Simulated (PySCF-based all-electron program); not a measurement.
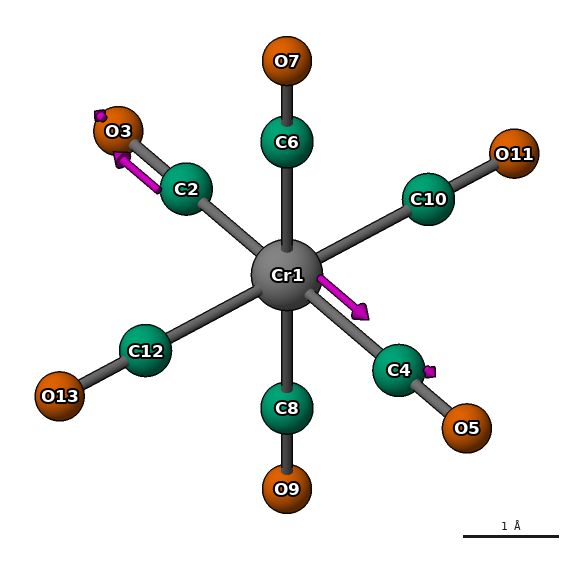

Arrows show the forces on the atoms, 0.2 Å of arrow for 1 eV/Å; forces under a tenth of the largest aren't drawn. Charge 0, singlet. Level of theory: PBE, all-electron, scalar-relativistic (Koelling-Harmon), large uncontracted Gaussian sets (PySCF-based all-electron program).

**Which bond do the forces act along most?**

Cr1–C2, now 1.710 Å: the forces push its atoms apart, so a first step downhill lengthens it.

List the force components in the frame of the picture (x right, y up, z towards the viewer), in eV/Å.

```csv
atom,Fx,Fy,Fz
Cr1,2.64,−2.25,2.46
C2,−2.45,2.09,−2.29
O3,−0.53,0.45,−0.50
C4,0.52,−0.44,0.48
O5,−0.18,0.15,−0.16
C6,0.02,0.15,0.17
O7,−0.02,−0.14,−0.16
C8,0.02,−0.19,−0.14
O9,−0.02,0.18,0.13
C10,0.20,0.08,−0.09
O11,−0.19,−0.07,0.08
C12,−0.16,−0.11,0.12
O13,0.15,0.11,−0.12
```
